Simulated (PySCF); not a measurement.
# Geometry relaxation of CF₃

System: CF₃ (trifluoromethyl), multiplicity 2, SMILES F[C](F)F.
Method: PBE0-D3(BJ)/ma-def2-SVP geometry optimisation, gas phase (PySCF 2.14.0).

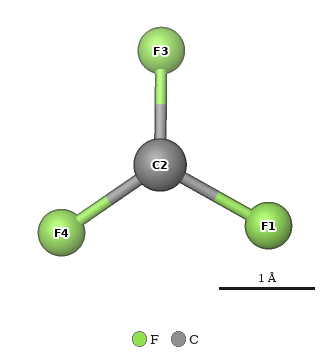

Figure 1. The input geometry (ball-and-stick view, seen on its broad side; atoms are numbered from 1 in the order of the input). Bond lengths as drawn: C–F 1.32 Å.

## Input
```
{"job": {"xc": "PBE0", "basis": "ma-def2-SVP", "d3": "d3bj", "grid": 1, "kind": "geom"}, "charge": 0, "multiplicity": 2}
F     -0.629169     1.096408    -0.109580
C      0.005787     0.003684     0.271822
F     -0.625900    -1.094302    -0.099517
F      1.269750     0.003756    -0.108434
```

The first line tells a small driver script what to run in PySCF; the rest is the geometry in Å.

Machine: 1 CPU thread, shared host.

Launch command:
```bash
OMP_NUM_THREADS=1 python <driver script> task.json out
```

## The program's output
```
step   0  E = -336.99879500  max force = 0.010766
step   1  E = -336.99911748  max force = 0.007088
step   2  E = -336.99920857  max force = 0.002034
step   3  E = -336.99923213  max force = 0.000329
step   4  E = -336.99923218  max force = 0.000253
optimisation converged
```

## Trajectory as extended XYZ (Å, eV, eV/Å), 5 frames, from step=0 to step=4
```
4
Properties=species:S:1:pos:R:3:forces:R:3 step=0 energy=-9170.20430
F    -0.6292    1.0964   -0.1096    0.2759  -0.4630  -0.0208
C     0.0058    0.0037    0.2718    0.0050   0.0016   0.0853
F    -0.6259   -1.0943   -0.0995    0.2727   0.4620  -0.0238
F     1.2697    0.0038   -0.1084   -0.5536  -0.0006  -0.0407
4
Properties=species:S:1:pos:R:3:forces:R:3 step=1 energy=-9170.21307
F    -0.2068    1.2334   -0.1035   -0.0243   0.0664   0.1143
C     0.0135    0.0019    0.2919   -0.0096  -0.0097  -0.3645
F    -0.9576   -0.7946   -0.0872   -0.0482  -0.0456   0.1168
F     1.1713   -0.4311   -0.1470    0.0822  -0.0111   0.1334
4
Properties=species:S:1:pos:R:3:forces:R:3 step=2 energy=-9170.21555
F    -0.2093    1.2391   -0.0991    0.0009  -0.0786  -0.0415
C     0.0131    0.0018    0.2779    0.0039  -0.0062   0.1046
F    -0.9615   -0.7995   -0.0829    0.0649   0.0436  -0.0434
F     1.1782   -0.4319   -0.1416   -0.0697   0.0413  -0.0196
4
Properties=species:S:1:pos:R:3:forces:R:3 step=3 energy=-9170.21619
F    -0.2111    1.2361   -0.1010   -0.0108  -0.0026  -0.0015
C     0.0129    0.0018    0.2820   -0.0020  -0.0016  -0.0120
F    -0.9583   -0.7996   -0.0850    0.0129  -0.0077  -0.0034
F     1.1770   -0.4287   -0.1416   -0.0001   0.0119   0.0169
4
Properties=species:S:1:pos:R:3:forces:R:3 step=4 energy=-9170.21620
F    -0.2110    1.2362   -0.1009   -0.0115  -0.0024  -0.0051
C     0.0129    0.0018    0.2818   -0.0015  -0.0006  -0.0007
F    -0.9583   -0.7996   -0.0849    0.0084  -0.0087  -0.0073
F     1.1769   -0.4289   -0.1416    0.0046   0.0117   0.0130
```

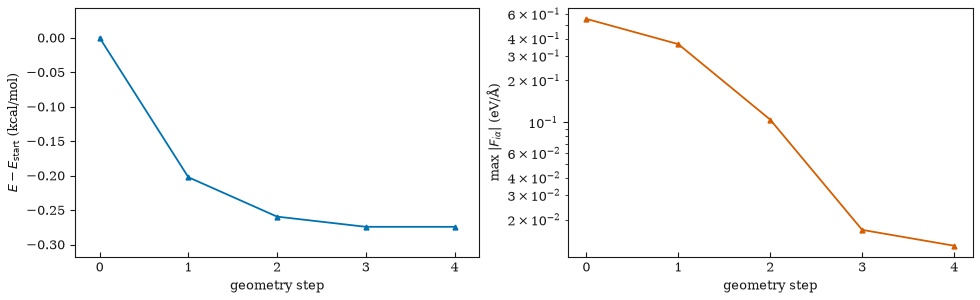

Figure 2. Progress of the relaxation, step by step (steps are counted from 0). After 4 geometry steps the energy has fallen by 0.27 kcal/mol. Largest force component: 0.55 eV/Å at the start, 0.013 eV/Å at the end. The largest moves after the best rigid fit, 0.014 Å, are those of F1, F3 and F4. Largest moves by element: F 0.014 Å, C 0.010 Å. Distances before and after: C2–F3 1.320 → 1.312 Å. (Atoms are counted from 1 in the order of the input.)

## Key numbers

- outcome: converged
- total energy: −336.999232 hartree
- ⟨S²⟩: 0.752
- dipole moment: 0.34 D
- point group: C3v
- wall time: 6.9 s
- peak memory: 0.31 GiB

Hardware used: one thread of AMD EPYC 7B13. The machine was shared with other jobs.
